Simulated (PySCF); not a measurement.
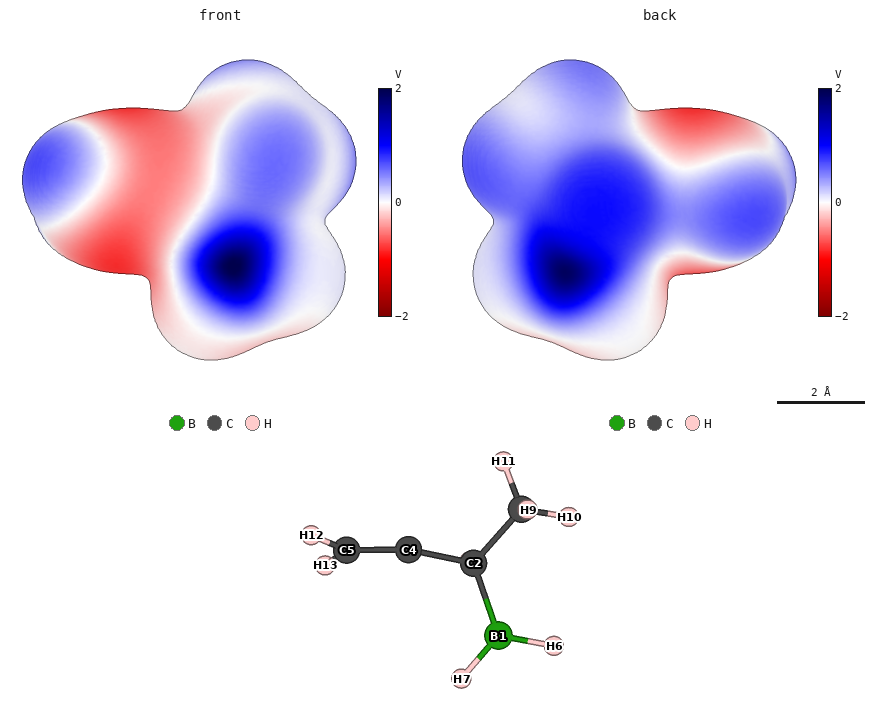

The picture shows: C4H8B (SMILES B[C@H](C)[C]=C) (doublet). The electrostatic potential painted on the density surface at 0.002 e/bohr³, seen from the front and from behind; the colour scale runs from red (negative) to blue (positive). The bare structure is drawn below in the same view.

Geometry: GFN2-xTB.

All numbers below come from PySCF 2.14.0, density-fitted response routines, UKS B3LYP, pcH-1 on B C H, non-relativistic, mean-field spin-orbit, GIAO.

Input

```
{"job": {"kind": "epr", "basis": "pcH-1"}, "charge": 0, "multiplicity": 2}
B     -0.940803     1.420184    -0.370358
C     -0.254085     0.002353    -0.263051
C     -1.180528    -1.166242     0.118380
C      0.975303    -0.047695     0.513167
C      2.259726     0.095925     0.508178
H     -2.104123     1.504204    -0.439903
H     -0.272711     2.377071    -0.432695
H      0.042818    -0.150593    -1.322028
H     -1.514744    -1.056613     1.147079
H     -2.054718    -1.183430    -0.527649
H     -0.660275    -2.118702     0.028383
H      2.855576    -0.031801     1.401178
H      2.844177     0.355826    -0.378408
```

Launched as:

```sh
OMP_NUM_THREADS=1 python probes_run.py task.json out
```

Which sites attract a positive test charge, and which a negative one?

A positive charge is drawn to the negative regions and a negative charge to the positive ones. The most negative region (about −0.8 V) lies over the π face of C4 and C5, the most positive (about +1.9 V) over B1.

The PySCF run behind this (13 atoms in its input) needed 23 s on one thread of Arm Neoverse V2, with a peak memory of 0.72 GiB. The host was shared with other jobs.
